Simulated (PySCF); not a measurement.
Run report: H₂O, frequency calculation

System: H₂O.
Method: RKS PBE0-D4/def2-TZVP, density fitting (PySCF 2.14.0).

The geometry comes from this level: PBE0-D4/def2-TZVP.

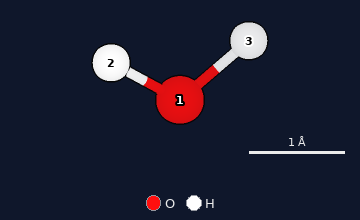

*The structure (ball-and-stick view, seen at a tilt; atoms are numbered from 1 in the order of the input).*

Bond lengths as drawn: H–O 0.96 Å.

### The input
```python
import json, numpy as np
from pyscf import gto, scf, dft, mp, cc
EV, BOHR = 27.211386245988, 0.529177210903
mol = gto.M(atom="""
O 1.034849 0.174464 0.368592
H 1.275082 0.103450 1.294873
H 1.183070 1.095148 0.142505
""", basis="def2-tzvp", charge=0, spin=0, max_memory=7225, verbose=0)
def mean_field(mol, dm=None):
    mf = dft.RKS(mol, xc="pbe0").density_fit()
    mf.conv_tol = 1e-9; mf.grids.level = 4
    mf.kernel(dm0=dm)
    if not mf.converged: mf = mf.newton().run(mf.mo_coeff, mf.mo_occ)
    assert mf.converged
    return mf
def d4(mol):
    from pyscf.dispersion.dftd4 import DFTD4Dispersion
    real = gto.M(atom=[(mol.atom_pure_symbol(i), mol.atom_coord(i)) for i in range(3)], unit='B', charge=mol.charge, spin=None, basis='def2-svp', verbose=0)
    r = DFTD4Dispersion(real, xc="pbe0", atm=True).get_dispersion(grad=True); return r["energy"], r["gradient"]
def energy_and_gradient(mol, dm=None):
    mf = mean_field(mol, dm); e, g = d4(mol)
    return mf, (mf.e_tot + e) * EV, (mf.nuc_grad_method().kernel()[:3] + g) * EV / BOHR
out = {}
from pyscf.hessian import thermo
mf = mean_field(mol); n = mol.natm; h = mf.Hessian().kernel(); x0 = mol.atom_coords()
for i in range(n):
    for a in range(3):
        g = []
        for s in (1, -1):
            x = x0.copy(); x[i, a] += s * 0.005; g.append(d4(mol.set_geom_(x, unit='B', inplace=False))[1])
        h[i, :, a, :] += (g[0] - g[1]) / 0.01
w = thermo.harmonic_analysis(mol, h, imaginary_freq=False)['freq_wavenumber']; r = w[w > 0] * 1.239842e-4; T = [298.15, 498.15, 698.15, 898.15]
print("Vibrations: " + " ".join(f"{a:.2f}" for a in w) + f" cm⁻¹, zero-point energy {r.sum() / 2:.6f} eV")
A = [r.sum() / 2 + 8.617333e-5 * t * np.log(1 - np.exp(-r / 8.617333e-5 / t)).sum() for t in T]
out.update(energy=(mf.e_tot + d4(mol)[0]) * EV, converged=True, hessian=(h.transpose(0, 2, 1, 3).reshape(3 * n, -1) * EV / BOHR**2).round(5).tolist(), temperatures=T, free_energy=A)
out['s2'] = mf.spin_square()[0]; out['nelec'] = mol.nelec
print(f"Total energy {out['energy']:.6f} eV, <S^2> {out['s2']:.4f}")
json.dump(out, open("out.json", "w"), default=float)
```

Run on 4 threads of Arm Neoverse V1, 23 GiB of memory available, shared host.

Launch command:
```bash
OMP_NUM_THREADS=4 python run.py
```

### The program's output
```
Vibrations: 1623.07 3851.66 3959.27 cm⁻¹, zero-point energy 0.584833 eV
Total energy -2078.338025 eV, <S^2> 0.0000
```

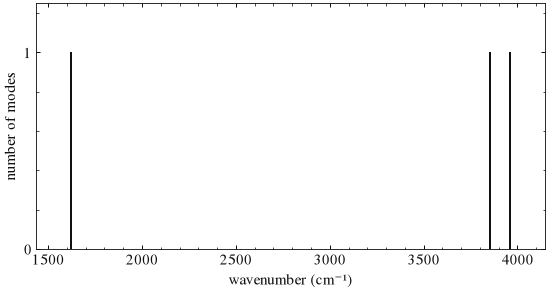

*Harmonic vibrational wavenumbers from the force constants; neighbouring modes closer than 11 cm⁻¹ are counted in one stick.*

3 modes from 1623 to 3959 cm⁻¹, none imaginary.

### Results in brief

| quantity | value |
| --- | --- |
| outcome | converged |
| total energy | −2078.3380 eV |
| wall time | 3.7 s (CPU time 10 s) |
| peak memory | 0.58 GiB |
